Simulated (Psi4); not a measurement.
## Run report: P$_{2}$H$_{4}$, single-point calculation

P$_{2}$H$_{4}$, computed with CCSD(T)/aug-cc-pVDZ, RHF (Psi4 1.11).

The geometry comes from this level: PBE0-D4/def2-TZVP.

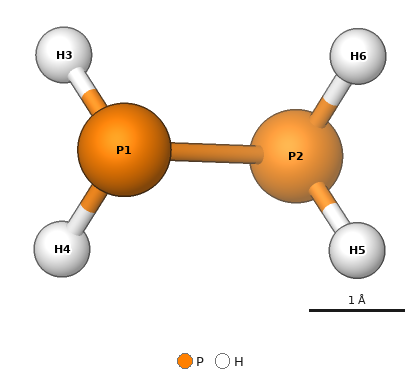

The structure (ball-and-stick view, seen at a tilt; atoms are numbered from 1 in the order of the input). Bond lengths as drawn: H–P 1.42 Å and P–P 2.23 Å.

## Results in brief

```tsv
quantity	value
outcome	converged
total energy	−684.118591 hartree
SCF energy	−683.796604 hartree
MP2 energy	−684.062378 hartree
CCSD energy	−684.107717 hartree
correlation energy	−0.321987 hartree
(T) correction	−0.010875 hartree
basis functions	90
T1 diagnostic	0.014
HOMO of the SCF reference	−9.28 eV
LUMO of the SCF reference	0.97 eV
hardware	1 thread of AMD EPYC (Zen 3), 192 GiB of memory available, shared host
wall time	26 s
peak memory	0.65 GiB
```

## The input (job.inp)
```
memory 1600 mb

molecule {
  0 1
  P
  P 1 2.227162
  H 1 1.422006 2 93.57565
  H 1 1.422008 3 91.9723 2 -93.7511
  H 2 1.421958 1 93.61866 3 179.63744
  H 2 1.421962 5 91.97716 1 93.70862
  symmetry c1
}

set basis aug-cc-pVDZ
set puream true
set e_convergence 1e-09
set d_convergence 1e-08
set scf_type pk
set num_frozen_docc 10

e_tot = energy("ccsd(t)")
```

Command:
```bash
psi4 -n 1 job.inp job.out
```

## Log
```
Psi4 1.11 release

   => Loading Basis Set <=

    Name: AUG-CC-PVDZ
    Role: ORBITAL
    Keyword: BASIS

         ---------------------------------------------------------
                                   SCF
                              RHF Reference
                        1 Threads,   1525 MiB Core
         ---------------------------------------------------------

  ==> Geometry <==

    Molecular point group: c1
    Full point group: C1

    Geometry (in Angstrom), charge = 0, multiplicity = 1:

       Center              X                  Y                   Z               Mass
    ------------   -----------------  -----------------  -----------------  -----------------
         P            0.000131724619    -0.000141071086    -1.113580407086    30.973761998420
         P            0.000131724619    -0.000141071086     1.113581592914    30.973761998420
         H            0.000131724619     1.419096743244    -1.202265752051     1.007825032230
         H            1.418252693000    -0.054784667115    -1.203323086529     1.007825032230
         H           -0.008848234861    -1.419235596087     1.203329256976     1.007825032230
         H           -1.417632840134     0.063594672392     1.202223137230     1.007825032230

  Running in c1 symmetry.

  Rotational constants: A =      2.15259  B =      0.19476  C =      0.19342 [cm^-1]
  Rotational constants: A =  64532.88420  B =   5838.88266  C =   5798.62085 [MHz]
  Nuclear repulsion =   88.619057487610107

  Charge       = 0
  Multiplicity = 1
  Electrons    = 34
  Nalpha       = 17
  Nbeta        = 17

  ==> Algorithm <==

  SCF Algorithm Type is PK.
  DIIS enabled.
  MOM disabled.
  Fractional occupation disabled.
  Guess Type is SAD.
  Energy threshold   = 1.00e-09
  Density threshold  = 1.00e-08
  Integral threshold = 1.00e-12

  ==> Primary Basis <==

  Basis Set: AUG-CC-PVDZ
    Blend: AUG-CC-PVDZ
    Number of shells: 42
    Number of basis functions: 90
    Number of Cartesian functions: 94
    Spherical Harmonics?: true
    Max angular momentum: 2

  ==> Integral Setup <==

  Using in-core PK algorithm.
   Calculation information:
      Number of atoms:                   6
      Number of AO shells:              42
      Number of primitives:            134
      Number of atomic orbitals:        94
      Number of basis functions:        90

      Integral cutoff                 1.00e-12
      Number of threads:                 1

  Performing in-core PK
  Using 16773120 doubles for integral storage.
  We computed 408110 shell quartets total.
  Whereas there are 408156 unique shell quartets.

  ==> DiskJK: Disk-Based J/K Matrices <==

    J tasked:                  Yes
    K tasked:                  Yes
    wK tasked:                  No
    Memory [MiB]:             1144
    Schwarz Cutoff:          1E-12

  Minimum eigenvalue in the overlap matrix is 3.4662693683E-04.
  Reciprocal condition number of the overlap matrix is 4.1681048746E-05.
    Using symmetric orthogonalization.

  ==> Pre-Iterations <==

  SCF Guess: Superposition of Atomic Densities via on-the-fly atomic UHF (no occupation information).

   -------------------------
    Irrep   Nso     Nmo
   -------------------------
     A         90      90
   -------------------------
    Total      90      90
   -------------------------

  ==> Iterations <==

                        Total Energy        Delta E     RMS |[F,P]|

   @RHF iter SAD:  -683.37208714466476   -6.83372e+02   0.00000e+00
   @RHF iter   1:  -683.75324826533176   -3.81161e-01   2.07322e-03 ADIIS/DIIS
   @RHF iter   2:  -683.79171325920754   -3.84650e-02   6.25161e-04 ADIIS/DIIS
   @RHF iter   3:  -683.79581879716090   -4.10554e-03   2.20933e-04 ADIIS/DIIS
   @RHF iter   4:  -683.79656678114452   -7.47984e-04   4.87633e-05 DIIS
   @RHF iter   5:  -683.79660163022766   -3.48491e-05   1.17401e-05 DIIS
   @RHF iter   6:  -683.79660398637452   -2.35615e-06   2.01988e-06 DIIS
   @RHF iter   7:  -683.79660405936829   -7.29938e-08   3.71341e-07 DIIS
   @RHF iter   8:  -683.79660406165056   -2.28226e-09   7.46508e-08 DIIS
   @RHF iter   9:  -683.79660406175822   -1.07661e-10   1.62431e-08 DIIS
   @RHF iter  10:  -683.79660406176436   -6.13909e-12   3.41036e-09 DIIS
  Energy and wave function converged.

  ==> Post-Iterations <==

    Orbital Energies [Eh]
    ---------------------

    Doubly Occupied:

       1A    -79.961286     2A    -79.961280     3A     -7.501871
       4A     -7.501729     5A     -5.395401     6A     -5.395344
       7A     -5.395303     8A     -5.395119     9A     -5.393932
      10A     -5.393836    11A     -0.907964    12A     -0.779978
      13A     -0.551935    14A     -0.495758    15A     -0.457125
      16A     -0.449325    17A     -0.341032

    Virtual:

      18A      0.035503    19A      0.045877    20A      0.059576
      21A      0.077208    22A      0.077605    23A      0.097834
      24A      0.101637    25A      0.118982    26A      0.121605
      27A      0.133232    28A      0.161366    29A      0.175603
      30A      0.190916    31A      0.195279    32A      0.204702
      33A      0.220851    34A      0.273983    35A      0.280945
      36A      0.311205    37A      0.314005    38A      0.344880
      39A      0.394905    40A      0.404117    41A      0.404554
      42A      0.453128    43A      0.454388    44A      0.457139
      45A      0.464650    46A      0.473041    47A      0.474670
      48A      0.498393    49A      0.520291    50A      0.532171
      51A      0.549043    52A      0.553706    53A      0.588035
      54A      0.592644    55A      0.629159    56A      0.656458
      57A      0.795034    58A      0.811688    59A      0.815432
      60A      0.868398    61A      0.895180    62A      0.923438
      63A      0.955558    64A      0.957834    65A      0.974346
      66A      0.979602    67A      1.003399    68A      1.029183
      69A      1.030944    70A      1.078453    71A      1.139762
      72A      1.177707    73A      1.280992    74A      1.295075
      75A      1.295677    76A      1.332670    77A      1.524664
      78A      1.593586    79A      1.796901    80A      1.838530
      81A      1.869243    82A      1.968982    83A      1.989088
      84A      2.026800    85A      2.035575    86A      2.063789
      87A      2.332590    88A      2.340095    89A      2.355609
      90A      2.365241

    Final Occupation by Irrep:
              A
    DOCC [    17 ]
    NA   [    17 ]
    NB   [    17 ]

  @RHF Final Energy:  -683.79660406176436

   => Energetics <=

    Nuclear Repulsion Energy =             88.6190574876101067
    One-Electron Energy =               -1122.2748869044435196
    Two-Electron Energy =                 349.8592253550692135
    Total Energy =                       -683.7966040617643557

Computation Completed

Properties will be evaluated at   0.000000,   0.000000,   0.000000 [a0]

Properties computed using the SCF density matrix

 Multipole Moments:

 ------------------------------------------------------------------------------------
     Multipole            Electronic (a.u.)      Nuclear  (a.u.)        Total (a.u.)
 ------------------------------------------------------------------------------------

 L = 1.  Multiply by 2.5417464519 to convert [e a0] to [Debye]
 Dipole X            :          0.0068965           -0.0078328           -0.0009363
 Dipole Y            :         -0.0074705            0.0083885            0.0009180
 Dipole Z            :          0.0000568           -0.0000353            0.0000215
 Magnitude           :                                                    0.0013114

 ------------------------------------------------------------------------------------

	total time  =          5 seconds =       0.08 minutes
 MINTS: Wrapper to libmints.

   Calculation information:
      Number of threads:                 1
      Number of atoms:                   6
      Number of AO shells:              42
      Number of SO shells:              42
      Number of primitives:            134
      Number of atomic orbitals:        94
      Number of basis functions:        90

      Number of irreps:                  1
      Integral cutoff                 1.00e-12
      Number of functions per irrep: [  90 ]

 OEINTS: Overlap, kinetic, potential, dipole, and quadrupole integrals
         stored in file 35.

      Computing two-electron integrals...done
      Computed 7072422 non-zero two-electron integrals.
        Stored in file 33.

	Wfn Parameters:
	--------------------
	Wavefunction         = CCSD_T
	Number of irreps     = 1
	Number of MOs        = 90
	Number of active MOs = 80
	AO-Basis             = NONE
	Semicanonical        = false
	Reference            = RHF
	Print Level          = 1

	IRREP	# MOs	# FZDC	# DOCC	# SOCC	# VIRT	# FZVR
	-----	-----	------	------	------	------	------
	 A	   90	    10	    7	    0	    73	    0
	Transforming integrals...
	IWL integrals will be deleted.
	(OO|OO)...
	Presorting SO-basis two-electron integrals.
	Sorting File: SO Ints (nn|nn) nbuckets = 1
	Constructing frozen core operators
	Starting first half-transformation.
	Sorting half-transformed integrals.
	First half integral transformation complete.
	Starting second half-transformation.
	Two-electron integral transformation complete.
	(OO|OV)...
	Starting second half-transformation.
	Two-electron integral transformation complete.
	(OO|VV)...
	Starting second half-transformation.
	Two-electron integral transformation complete.
	(OV|OO)...
	Starting first half-transformation.
	Sorting half-transformed integrals.
	First half integral transformation complete.
	Starting second half-transformation.
	Two-electron integral transformation complete.
	(OV|OV)...
	Starting second half-transformation.
	Two-electron integral transformation complete.
	(OV|VV)...
	Starting second half-transformation.
	Two-electron integral transformation complete.
	(VV|OO)...
	Starting first half-transformation.
	Sorting half-transformed integrals.
	First half integral transformation complete.
	Starting second half-transformation.
	Two-electron integral transformation complete.
	(VV|OV)...
	Starting second half-transformation.
	Two-electron integral transformation complete.
	(VV|VV)...
	Starting second half-transformation.
	Two-electron integral transformation complete.
	Frozen core energy     =   -738.91034687234901

	Size of irrep 0 of <ab|cd> integrals:     28.398 (MW) /    227.186 (MB)
	Total:                                    28.398 (MW) /    227.186 (MB)

	Size of irrep 0 of <ia|bc> integrals:      2.723 (MW) /     21.785 (MB)
	Total:                                     2.723 (MW) /     21.785 (MB)

	Size of irrep 0 of tijab amplitudes:       0.261 (MW) /      2.089 (MB)
	Total:                                     0.261 (MW) /      2.089 (MB)

	Nuclear Rep. energy          =     88.61905748761011
	SCF energy                   =   -683.79660406176436
	One-electron energy          =    -59.04439408778851
	Two-electron energy          =     25.53907941076426
	Reference energy             =   -683.79660406176322

	total time  =          5 seconds =       0.08 minutes
            **************************
            *                        *
            *        CCENERGY        *
            *                        *
            **************************

    Nuclear Rep. energy (wfn)     =   88.619057487610107
    SCF energy          (wfn)     = -683.796604061764356
    Reference energy    (file100) = -683.796604061763219

    Input parameters:
    -----------------
    Wave function   =     CCSD_T
    Reference wfn   =     RHF
    Brueckner       =     No
    Memory (Mbytes) =     1600.0
    Maxiter         =     50
    R_Convergence   =     1.0e-07
    E_Convergence   =     1.0e-09
    Restart         =     Yes
    DIIS            =     Yes
    AO Basis        =     NONE
    ABCD            =     NEW
    Cache Level     =     2
    Cache Type      =     LOW
    Print Level     =     1
    Num. of threads =     1
    # Amps to Print =     10
    Print MP2 Amps? =     No
    Analyze T2 Amps =     No
    Print Pair Ener =     No
    Local CC        =     No
    SCS-MP2         =     False
    SCSN-MP2        =     False
    SCS-CCSD        =     False

MP2 correlation energy -0.2657740352113425
                Solving CC Amplitude Equations
                ------------------------------
  Iter             Energy              RMS        T1Diag      D1Diag    New D1Diag    D2Diag
  ----     ---------------------    ---------   ----------  ----------  ----------   --------
     0        -0.265774035211343    0.000e+00    0.000000    0.000000    0.000000    0.144786
     1        -0.298146811906231    6.932e-02    0.008633    0.017259    0.017259    0.165699
     2        -0.310234914746713    2.428e-02    0.011870    0.023600    0.023600    0.178435
     3        -0.311075238522463    6.715e-03    0.013224    0.026435    0.026435    0.180637
     4        -0.311116378278368    2.527e-03    0.013776    0.027650    0.027650    0.181634
     5        -0.311115147168515    7.823e-04    0.013938    0.028089    0.028089    0.181767
     6        -0.311111093607879    2.841e-04    0.013991    0.028252    0.028252    0.181789
     7        -0.311112324916682    9.811e-05    0.014002    0.028299    0.028299    0.181798
     8        -0.311112906545402    3.335e-05    0.014004    0.028311    0.028311    0.181802
     9        -0.311112410042284    1.047e-05    0.014004    0.028313    0.028313    0.181803
    10        -0.311112353546550    3.746e-06    0.014004    0.028314    0.028314    0.181803
    11        -0.311112431527936    1.142e-06    0.014004    0.028314    0.028314    0.181803
    12        -0.311112474179391    4.016e-07    0.014004    0.028314    0.028314    0.181803
    13        -0.311112488834419    1.359e-07    0.014004    0.028314    0.028314    0.181803
    14        -0.311112490161222    5.092e-08    0.014004    0.028314    0.028314    0.181803
    15        -0.311112489958196    1.974e-08    0.014004    0.028314    0.028314    0.181803
    16        -0.311112489927602    7.774e-09    0.014004    0.028314    0.028314    0.181803

    Iterations converged.

    Largest TIA Amplitudes:
              2   9        -0.0149854493
              2  12         0.0141140418
              5  16        -0.0121791044
              6  19         0.0120632592
              5  20        -0.0119412199
              5   8         0.0119306638
              4  19         0.0118918031
              6  15        -0.0109577273
              4   5        -0.0103915462
              3  13        -0.0097178122

    Largest TIjAb Amplitudes:
      6   6   8   8        -0.0312954030
      5   5  13  13        -0.0251693988
      6   6   8  14         0.0225884997
      6   6  14   8         0.0225884997
      6   6  14  14        -0.0211031349
      6   6  16  16        -0.0199855597
      4   4  12  12        -0.0195918001
      6   6  13  13        -0.0193350554
      2   2  12  12        -0.0188281737
      6   6  17  17        -0.0187774994

    SCF energy       (wfn)                    = -683.796604061764356
    Reference energy (file100)                = -683.796604061763219

    Opposite-spin MP2 correlation energy      =   -0.212663905188139
    Same-spin MP2 correlation energy          =   -0.053110130023203
    Singles MP2 correlation energy            =   -0.000000000000000
    MP2 correlation energy                    =   -0.265774035211343
      * MP2 total energy                      = -684.062378096974612

    Opposite-spin CCSD correlation energy     =   -0.258028144218129
    Same-spin CCSD correlation energy         =   -0.053084345709474
    Singles CCSD correlation energy           =    0.000000000000000
    CCSD correlation energy                   =   -0.311112489927602
      * CCSD total energy                     = -684.107716551690828

            **************************
            *                        *
            *        CCTRIPLES       *
            *                        *
            **************************

    Wave function   =    CCSD_T
    Reference wfn   =      RHF

    Nuclear Rep. energy (wfn)                =   88.619057487610107
    SCF energy          (wfn)                = -683.796604061764356
    Reference energy    (file100)            = -683.796604061763219
    CCSD energy         (file100)            =   -0.311112489927602
    Total CCSD energy   (file100)            = -684.107716551690828

    Number of ijk index combinations:               84
    Approx. words needed per explicit thread:         1556068
    Number of threads for explicit ijk threading:    1

    MKL num_threads set to 1 for explicit threading.

    (T) energy                                =   -0.010874570434517
      * CCSD(T) total energy                  = -684.118591122125281

    Psi4 run time: 0:00:25.10
```

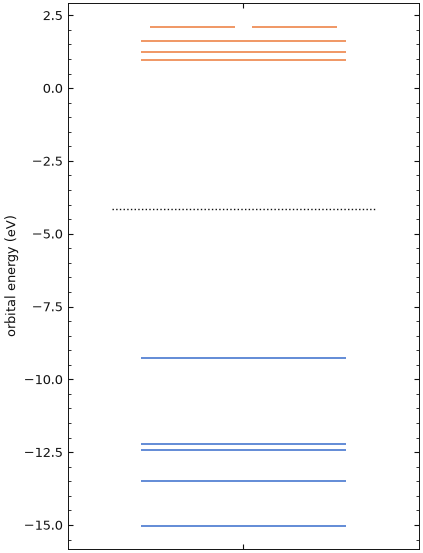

Orbital energies near the frontier (SCF reference); the dotted line parts filled from empty levels, and levels within 0.02 eV of each other stand side by side. Highest filled −9.28 eV, lowest empty 0.97 eV, 10.25 eV apart.
